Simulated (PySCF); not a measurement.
System: C$_{2}$H$_{7}$BClNO (SMILES CNB(Cl)OC).

Input file:

```
{"job": {"kind": "nmr", "xc": "BHandHLYP", "basis": "pcSseg-1", "pop": false}, "charge": 0, "multiplicity": 1}
C     -1.598797    -0.658110     0.145225
N     -1.128105     0.709562     0.059340
B      0.109358     1.131061    -0.442181
Cl     0.396798     2.905961    -0.563950
O      1.090691     0.277323    -0.856778
C      1.857605    -0.504855     0.028483
H     -2.589785    -0.772441    -0.326624
H     -1.681123    -1.012721     1.188949
H     -0.901197    -1.319939    -0.386005
H     -1.789023     1.416700     0.361571
H      1.231590    -1.044991     0.762227
H      2.422464    -1.246557    -0.555866
H      2.579525     0.119008     0.585608
```

Command:

```sh
OMP_NUM_THREADS=1 python ens_run.py task.json out
```

Geometry: B3LYP-D3(BJ)/def2-SVP.

The calculation used BHandHLYP/pcSseg-1, SCF density, gas phase, non-relativistic (PySCF 2.14.0).

What can the converged electron density and electron localisation function tell about the bonding?

Answer. B–O (1.37 Å): ρ is about 2.1 e/Å³ halfway; the ELF peaks at about 0.90 between the atoms; a polar covalent bond.
B–N (1.40 Å): ρ is about 2 e/Å³ halfway; the ELF peaks at about 0.95 between the atoms; a short, strongly polar bond.
C–N (1.45 Å): ρ is about 1.9 e/Å³ halfway; the ELF peaks at about 0.95 between the atoms (localised, covalent bonding).
B–Cl (1.80 Å): ρ is about 1.3 e/Å³ halfway; the ELF peaks at about 0.90 between the atoms; a polar covalent bond.

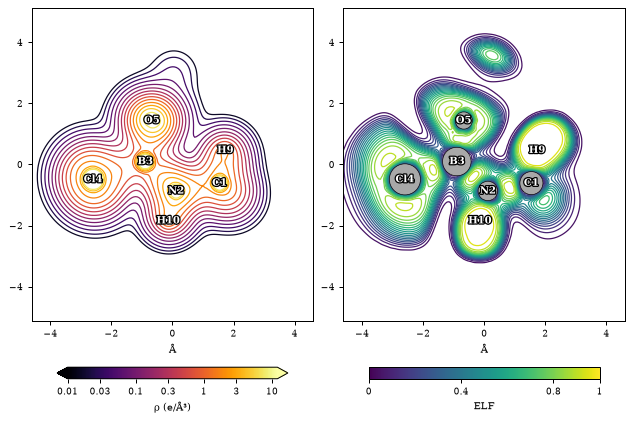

Computed electron density and electron localisation function on the plane of atoms C1, N2 and B3, in this order. Grey discs cover the atomic cores in the ELF map. 

Run time: the BHandHLYP/pcSseg-1 NMR shielding run behind this (13 atoms in its input) needed 21 s (wall time) on one thread of Intel Xeon Platinum 8488C, with a peak memory of 0.72 GiB. The host was shared with other jobs, which can slow a run.
